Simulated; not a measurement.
**MoSeS (2H monolayer (Janus)): the PBE gap against the k mesh of the density**

Aim: see how gap, energy and time of MoSeS (2H monolayer (Janus)) follow the k mesh of the density.

Main program and level: unnamed code; DFT, PBE, plane waves, PAW.

## (1) Set-up

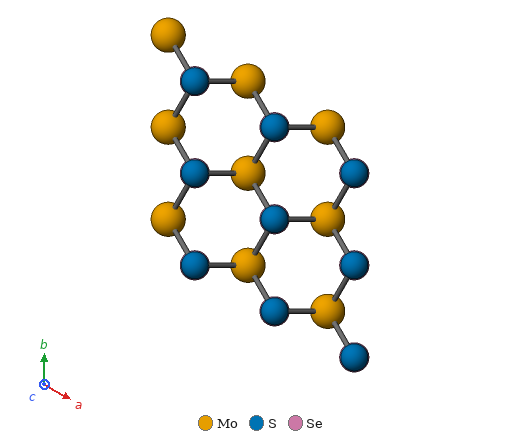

The cell as given, from above (molybdenum orange, sulfur blue, selenium pink). 3×3×1 cells are drawn.

The cell holds 3 atoms: 1 Mo, 1 S and 1 Se. Cell: a = 3.252 Å, b = 3.252 Å, c = 30.775 Å, α = 90.0°, β = 90.0°, γ = 120.0°. Vacuum lies along c.

The structure was relaxed with PBE. The runs that relaxed it are not among those shown. The default PAW set here is soft_2. Its files were made with PBE. The Coulomb interaction is cut off across the vacuum.

## (2) k mesh of the density: 3×3×1

File input.yaml:

```yaml
crystal:
  lattice:
    - [3.2515680678, 0.0, 0.0]
    - [-1.6257840339, 2.8159405489, 0.0]
    - [0.0, 0.0, 30.7751202832]
  atoms:
    - { symbol: Mo, position: [0.3333333333, 0.6666666667, 0.2943488617] }
    - { symbol: S, position: [0.6666666667, 0.3333333333, 0.3439808437] }
    - { symbol: Se, position: [0.6666666667, 0.3333333333, 0.2390023652] }
  periodic: [true, true, false]
kpoints:
  mp_grid: { grid: [3, 3, 1] }
  band_path:
    path: [[0.0, 0.0, 0.0], [0.5, 0.0, 0.0], [0.3333333333, 0.3333333333, 0.0]]
    npoints: 1
hamiltonian:
  xc: pbe
scf:
  occupations: { method: fixed }
  n_extra_bands: 5
output:
  eigenvalues: true
  forces: true
  stress: true
```

Started as:

```console
$ dft run input.yaml --threads 3 --pin off --max-ram 92160MiB --backend cuda --events-out ev --progress --plain --runs-dir out --devices 1 --max-vram 13GiB
```

Numbers of over 12 decimals in the logs are rounded to 6 here.

The log of the run:

```text
scf.n_extra_bands = 5 over 18 filled bands (N_el = 36.0): the run solves 23 bands
GPUs: using 1 of 1 available (devices: 1).
Engine: dft, x86_64-unknown-linux-gnu
Pseudopotentials: kind: paw
Pseudopotential: Mo, paw, valence charge 14, recommended cutoff 420 eV (normal), Mo.paw
Pseudopotential: S, paw, valence charge 6, recommended cutoff 420 eV (normal), S.paw
Pseudopotential: Se, paw, valence charge 16, recommended cutoff 420 eV (normal), Se.paw
Functional definition: PBE
  parameter kappa = 0.804
  parameter beta = 0.066725
  exchange = pbe_x(kappa = kappa, mu = beta*pi^2/3)
  correlation = pbe_c(beta = beta)
device memory: the entry about to start is reckoned to put 3.7 GiB on a device that reports 47.2 GiB free (of which the cap on the GPU budget leaves the run 13.0 GiB)
GPU FFT provider: cuFFT
GPU libraries: cuBLAS 13.8.2, cuFFT 12.4.0, cuSOLVER 12.3.4
Crystal: 3 atoms, lattice volume = 281.784 Å³
Basis set: ecut = 420 eV, 5623 PW (Γ), exchange–correlation on 48×48×432 points (8 copies of the dense FFT grid, shifted against one another)
Bands: 23, of which v1, the nominal top of the filled ones, is band 18 counted from 1 (17 counted from 0)
Symmetry: 6 space group operations
Space group: P3m1 (ITA 156), of the structure as read, at distance tolerance 6.6e-5 Å
k-points: 3 of 9 (time reversal used)
Non-local potential: Mo, projectors of the file, l = 0: 3, l = 1: 2, l = 2: 2, l = 3: 1
Non-local potential: S, projectors of the file, l = 0: 2, l = 1: 2, l = 2: 2
Non-local potential: Se, projectors of the file, l = 0: 2, l = 1: 2, l = 2: 3, l = 3: 1
PAW form: soft (Blöchl's): semilocal exchange-correlation on the pseudo side does not see the compensation charge
PAW one-centre angular grid: Mo, 590 points (default); XC on 64 Gauss nodes
PAW one-centre angular grid: S, 110 points (default); XC on 64 Gauss nodes
PAW one-centre angular grid: Se, 590 points (default); XC on 64 Gauss nodes
Initial density: superposition of atomic densities (neutral atoms: chi_scale 0, normalization atom), corrected by the library's trained network
Initial wavefunctions: pseudopotential atomic-orbital guess
GPU buffer pool allocated for 124416 grid points (all kernels)
GPU transforms: local potential and band sums: pruned to the plane-wave sphere, on 24×24×216
Functional: x = pbe(κ = 0.804, μ = 0.219515), c = pbe(β = 0.066725)
SCF iter   1: F=—  HF=-11329.551838 eV  |F-HF|=—  |Δ(HF+E_count)|=         —  Δρ=4.19e-3  dr2=1.43e-1  ethr=1.77e-3  ⟨swp⟩=8.0  Hψ=397  notcnv=0  defer=9
preconditioner: auto → Resta (q_TF=auto, 1.936 Å⁻¹)  ε∞=2.2  [insulator: Δε(μ)=1.514 eV  Ē_g=8.571 eV  n_scr=18 (ndim 8)  ℏωp=9.4 eV  f_vac=0.771  ε∞_Penn≈2.2  vacuum switching on, ρ_ref=5.3e-3 e/Å³]
SCF iter   2: F=—  HF=-11329.575170 eV  |F-HF|=—  |Δ(HF+E_count)|=   2.33e-2  Δρ=4.18e-3  dr2=3.35e-1  ethr=3.96e-4  ⟨swp⟩=4.7  Hψ=141  notcnv=0  defer=9  recentre
SCF iter   3: F=—  HF=-11329.541935 eV  |F-HF|=—  |Δ(HF+E_count)|=   3.32e-2  Δρ=1.95e-3  dr2=1.18e-2  ethr=3.96e-4  ⟨swp⟩=4.0  Hψ=101  notcnv=0  defer=9
SCF iter   4: F=—  HF=-11329.544756 eV  |F-HF|=—  |Δ(HF+E_count)|=   2.82e-3  Δρ=1.14e-3  dr2=8.68e-3  ethr=3.28e-5  ⟨swp⟩=3.3  Hψ=109  notcnv=0  defer=9
SCF iter   5: F=—  HF=-11329.544410 eV  |F-HF|=—  |Δ(HF+E_count)|=   3.46e-4  Δρ=3.18e-4  dr2=3.57e-4  ethr=2.41e-5  ⟨swp⟩=2.3  Hψ=92  notcnv=0  defer=9
SCF iter   6: F=—  HF=-11329.544392 eV  |F-HF|=—  |Δ(HF+E_count)|=   1.80e-5  Δρ=1.43e-4  dr2=1.12e-4  ethr=9.92e-7  ⟨swp⟩=3.3  Hψ=134  notcnv=0  defer=9
SCF iter   7: F=—  HF=-11329.544404 eV  |F-HF|=—  |Δ(HF+E_count)|=   1.28e-5  Δρ=6.14e-5  dr2=2.78e-5  ethr=3.11e-7  ⟨swp⟩=2.0  Hψ=83  notcnv=0  defer=8
SCF iter   8: F=—  HF=-11329.544527 eV  |F-HF|=—  |Δ(HF+E_count)|=   1.22e-4  Δρ=1.89e-5  dr2=2.38e-6  ethr=7.72e-8  ⟨swp⟩=2.3  Hψ=98  notcnv=0  defer=8
SCF iter   9: F=-11329.544526 eV  HF=-11329.544526 eV  |F-HF|=5.13e-10  |Δ(HF+E_count)|=   1.27e-7  Δρ=1.78e-6  dr2=7.29e-9  ethr=2.78e-10  ⟨swp⟩=24.7  Hψ=702  notcnv=0
SCF 1 converged in 9 iterations: F = -11329.544526 eV  dr2 = 7.29e-9
[...]
device memory: the entry about to start is reckoned to put 2.4 GiB on a device that reports 46.6 GiB free (of which the cap on the GPU budget leaves the run 13.0 GiB)
NSCF: frozen V_eff on 3 k-points
SCF converged after 9 iterations
Free energy (F): -11329.544526 eV
Harris-Foulkes:  -11329.544526 eV  (|F-HF|=5.13e-10)
Internal energy: -11329.544526 eV  (E = F + TS)
E sigma→0 (E₀):  -11329.544526 eV
Fermi energy:    -5.579763 eV
--- Per-component energies (eV) ---
  E_band       = -1097.202921
  E_kinetic    = 666.468029
  E_local      = -82980.763314  (includes V_loc(G=0)·N_el)
  E_nonlocal   = -424.248919
  E_hartree    = 40993.137095
  E_xc         = -385.041235
  E_vxc        = -414.959744  (∫ρ·V_xc dr)
  E_paw        = -5712.868576  (= ΣΔE_a)
  E_vpaw       = 70.020737  (= ΣTr[D̂ρ^β])
  E_aug_tail   = -0.000558  (compensation charges beyond the density's cutoff)
  E_ewald      = 36513.772951
  E_smearing   = -0.000000  (= −TS)
  E_closure    = 0.000000  (closes the sum)
  Σ components = -11329.544526   (vs F -11329.544526, Δ=0.00e0)
--- Forces (eV/Å), atoms counted from 1 ---
  atom   1  Mo    -0.00000000     0.00000000     0.00467307
  atom   2  S     -0.00000000     0.00000000    -0.15446283
  atom   3  Se    -0.00000000     0.00000000     0.14980479
  max |Σ_I F_I| component: 1.50e-5 eV/Å
--- 2D stress c σ (N/m, compression-positive) ---
        0.064666       0.000000       0.000000
        0.000000       0.064666       0.000000
        0.000000       0.000000       0.000000
  P = ½ c Tr σ = 0.0647 N/m
--- Band table (eV) ---
  k-point 0: bands = [... 14 lower, -7.5638, -6.8317, -6.8317, -5.6353, -2.8411, -2.8411, -2.5321, -2.5321, ... 1 higher]
  k-point 1: bands = [... 14 lower, -8.3111, -7.3420, -6.7552, -6.4932, -3.5394, -3.4634, -2.3764, -1.6601, ... 1 higher]
  k-point 2: bands = [... 14 lower, -9.0900, -8.5602, -7.7466, -5.5798, -4.0488, -2.7962, -2.2716, -1.0258, ... 1 higher]
```

Wall time 6 s (1 × NVIDIA H100 80GB HBM3 (shared by 6 runs) with 3 threads of AMD EPYC 7R13 (Zen 3), shared host); peak memory 0.99 GiB.

This step gave:

| Item | Value |
| --- | --- |
| gap | 1.531 eV |
| valence top at | K |
| conduction bottom at | K |
| least direct gap | 1.531 eV |

The gap is direct, at (0.333, 0.333, 0.000).

## (3) k mesh of the density: 6×6×1

Changes to input.yaml since step 2:

```diff
@@ -11,3 +11,3 @@
 kpoints:
-  mp_grid: { grid: [3, 3, 1] }
+  mp_grid: { grid: [6, 6, 1] }
   band_path:
@@ -24 +24,5 @@
   stress: true
+  write_density: true
+  write_potential: true
+  elf: true
+  volumetric_format: npy
```

The log of the run:

```text
[...]
GPUs: using 1 of 1 available (devices: 1).
[...]
GPU FFT provider: cuFFT
GPU libraries: cuBLAS 13.8.2, cuFFT 12.4.0, cuSOLVER 12.3.4
Crystal: 3 atoms, lattice volume = 281.784 Å³
Basis set: ecut = 420 eV, 5623 PW (Γ), exchange–correlation on 48×48×432 points (8 copies of the dense FFT grid, shifted against one another)
[...]
k-point 0: bands = [... 14 lower, -7.5299, -6.8453, -6.8453, -5.6423, -2.8444, -2.8444, -2.5203, -2.5203, ... 1 higher]
  k-point 1: bands = [... 14 lower, -7.8897, -7.2053, -6.7724, -5.8847, -3.5227, -3.0863, -3.0002, -2.2892, ... 1 higher]
  k-point 2: bands = [... 14 lower, -8.3175, -7.3119, -6.7585, -6.5296, -3.5674, -3.5266, -2.3956, -1.6627, ... 1 higher]
  k-point 6: bands = [... 14 lower, -9.0939, -8.5164, -7.7324, -5.6562, -4.0929, -2.8047, -2.3456, -1.0587, ... 1 higher]
[key lines of the parts left out:]
SCF converged after 9 iterations
Free energy (F): -11329.493226 eV
Fermi energy:    -5.642343 eV
P = ½ c Tr σ = 0.0019 N/m
```

It took 12 s on 1 × NVIDIA H100 80GB HBM3 (shared by 6 runs) with 3 threads; peak memory 1 GiB.

Numbers from this step:

- gap: 1.549 eV
- valence top at: Γ
- conduction bottom at: K
- least direct gap: 1.563 eV

The gap is 1.549 eV, +0.018 eV from the run before at this level.

## (4) k mesh of the density: 12×12×1 (the default)

input.yaml, the sections that differ from step 3:

```yaml
kpoints:
  mp_grid: { grid: [12, 12, 1] }
  band_path:
    path:
      - [0, 0, 0]
      - [0.5, 0, 0]
      - [0.3333333333333, 0.3333333333333, 0]
      - [0, 0, 0]
    npoints: 10
scf:
  occupations: { method: fermi_dirac, width: 0.02 }
  n_extra_bands: 5
# crystal, hamiltonian, output: as in step 3
```

The log of the run:

```text
[...]
GPUs: using 1 of 1 available (devices: 1).
[...]
GPU FFT provider: cuFFT
GPU libraries: cuBLAS 13.8.2, cuFFT 12.4.0, cuSOLVER 12.3.4
Crystal: 3 atoms, lattice volume = 281.784 Å³
Basis set: ecut = 420 eV, 5623 PW (Γ), exchange–correlation on 48×48×432 points (8 copies of the dense FFT grid, shifted against one another)
[...]
k-point 0: bands = [... 14 lower, -7.5308, -6.8459, -6.8459, -5.6425, -2.8450, -2.8450, -2.5218, -2.5218, ... 1 higher]
  k-point 1: bands = [... 14 lower, -7.7578, -6.9788, -6.7477, -5.6798, -3.0276, -2.8939, -2.7551, -2.5857, ... 1 higher]
  k-point 2: bands = [... 14 lower, -7.8903, -7.2064, -6.7733, -5.8850, -3.5240, -3.0869, -3.0015, -2.2900, ... 1 higher]
  k-point 18: bands = [... 14 lower, -9.0950, -8.5170, -7.7333, -5.6578, -4.0930, -2.8054, -2.3472, -1.0592, ... 1 higher]
[key lines of the parts left out:]
SCF converged after 9 iterations
Free energy (F): -11329.494330 eV
Fermi energy:    -4.864172 eV
P = ½ c Tr σ = 0.0030 N/m
```

Run time: 6.9 s. Hardware: 1 × NVIDIA H100 80GB HBM3 (shared by 6 runs) with 3 threads; peak memory 1.1 GiB.

This step gave:

```
gap                  : 1.549 eV
valence top at       : Γ
conduction bottom at : K
least direct gap     : 1.565 eV
```

The gap is 1.549 eV, as in the run before at this level.

## (5) The series

Differences are against the last row; a negative gap means that bands overlap, and a run with a band path holds that path's time. Times are wall times on 1 × NVIDIA H100 80GB HBM3 (shared by 6 runs) with 3 threads of AMD EPYC 7R13 (Zen 3), shared host, good to a factor of about two.

```
k mesh of the density  gap (eV)  direct gap (eV)  gap error (eV)  energy error (meV/atom)  irreducible k   time
                3×3×1     1.531            1.531          −0.019                    −16.7              3    6 s
                6×6×1     1.549            1.563          +0.000                     +0.4              7   12 s
              12×12×1     1.549            1.565          +0.000                     +0.0             19  6.9 s
```

## (6) What came out

| Quantity | Value |
| --- | --- |
| 3×3×1 | 1.531 eV |
| 6×6×1 | 1.549 eV |
| 12×12×1 | 1.549 eV |

What this shows: The gap holds to 0.02 eV from 3×3×1 on, the cheapest setting tried. At 3×3×1 the gap is off by −0.019 eV and the energy by −17 meV/atom. The gap is read over the mesh and added points near the edges, so meshes differ mainly through the density and, for a hybrid, the exchange operator.

[Paths, hosts, dates, memory and timing lines, banners, echoed tables and standing remarks are left out of the program output.]

[Logs are printed without paths, hosts, clocks, repeated set-up lines and the standing remarks that a program may print on its own settings, such as how far it seeks lower states.]

[Runs of the session that timed out or met a known fault of the program may be left out.]

[Cells called generated may have been cut or substituted from an entry of the Crystallography Open Database or the Materials Project.]

[Hosts, paths, dates, database ids (printed as entryN), source tags and the programs' standing remarks are cut or masked in the printed files.]
